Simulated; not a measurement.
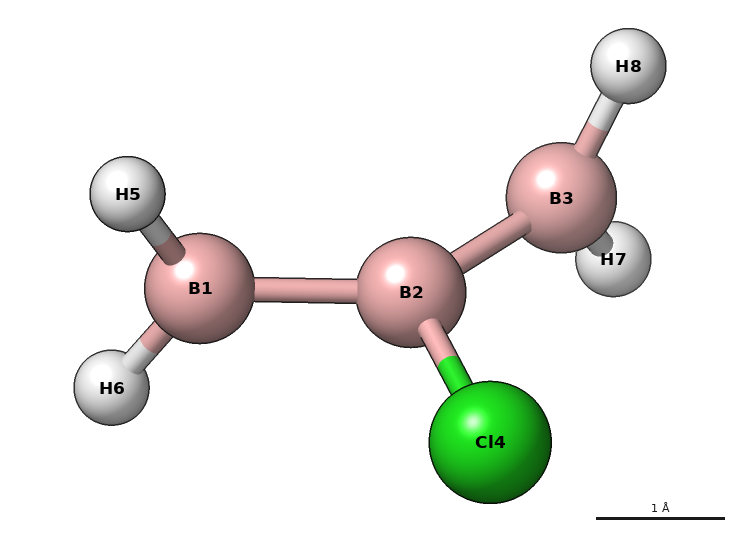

The view is orthographic, and the bar gives the scale. Computed geometry: PBE-D4/def2-SVP optimisation. No frequency run is at hand to confirm it as a minimum.

Give an XYZ file in the frame of the picture: x to the right, y up, z towards the viewer, origin at the mean of the atomic positions.

```xyz
8
B3ClH4
B   -1.52  -0.18   0.32
B    0.14  -0.21   0.21
B    1.32   0.54  -0.69
Cl   0.77  -1.39   1.42
H   -2.09   0.57   1.10
H   -2.21  -0.96  -0.31
H    1.73   0.05  -1.73
H    1.85   1.57  -0.32
```

The calculation behind this (8 atoms in its input) needed 19 s of wall time on 2 threads of Arm Neoverse V1. The host was shared, so the time is rough. The program was a development build.
